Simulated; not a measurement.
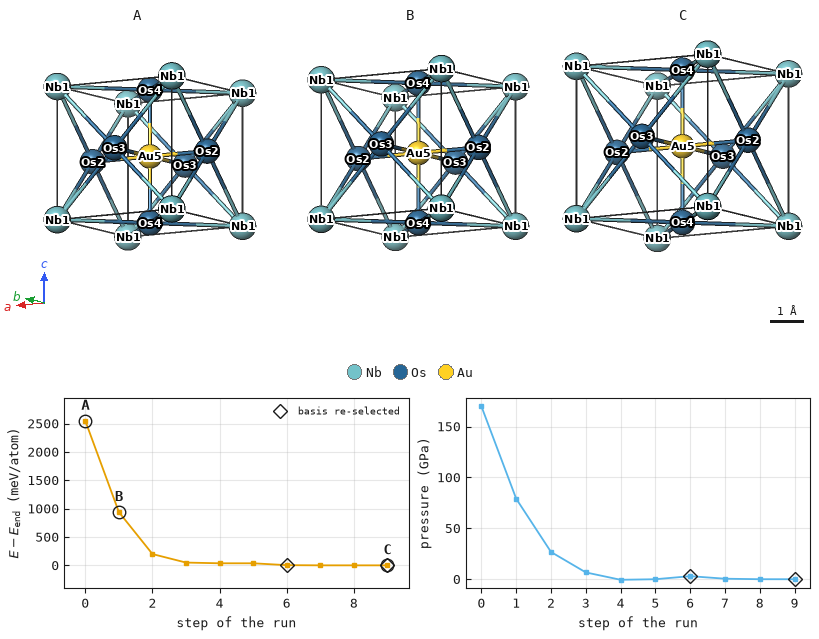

Frames of a relaxation of a crystal of NbOs₃Au (built on the cubic perovskite type) (coarse preliminary run), marked on the history of the run. Style: ball-and-stick. Shown: the cell of the calculation, from a free direction.

Case: cubic perovskite type (Pm-3m, No. 221).

The calculation used an electronic-structure code, DFT PBE, scalar-relativistic, plane waves, PAW. (plane-wave cutoff 420 eV; k-point mesh 4 × 4 × 4; occupations gaussian; smearing width 0.1 eV; no spin polarisation; cell and atoms relaxed; force threshold 0.04 eV/Å; at most 70 steps)

What happens along the run?

Answer. The atoms keep their places relative to the cell (all moves are under 0.005 Å). The drawn cell changes as follows: a = b = c 4.128 → 4.726 Å (+14.5 %); the volume changes by +50.0 %. Among the contacts that change: Nb1–Os2 2.919 → 3.342 Å, Os2–Au5 2.064 → 2.363 Å. The space group stays Pm-3m (No. 221). After 7 accepted moves (9 points after the start) the energy has fallen by 2547 meV per atom. All forces vanish by symmetry, so only the cell relaxes. The pressure goes from 169.74 to 0.01 GPa. At 2 points the geometry stayed and the basis and grid were re-selected for the new cell (energy shift of 32.9 meV per atom at most each time). Cost: 26 s on 1 thread of Arm Neoverse V1 (shared host), peak memory 0.4 GiB. Energy changes below include the shifts from bases selected anew. From step 0 to 1: volume +15.3 %, energy −1609 meV per atom. From step 1 to 9: volume +30.1 %, energy −939 meV per atom.

Limits of the set-up: the k-point mesh may be coarse for a cell with partly filled bands.
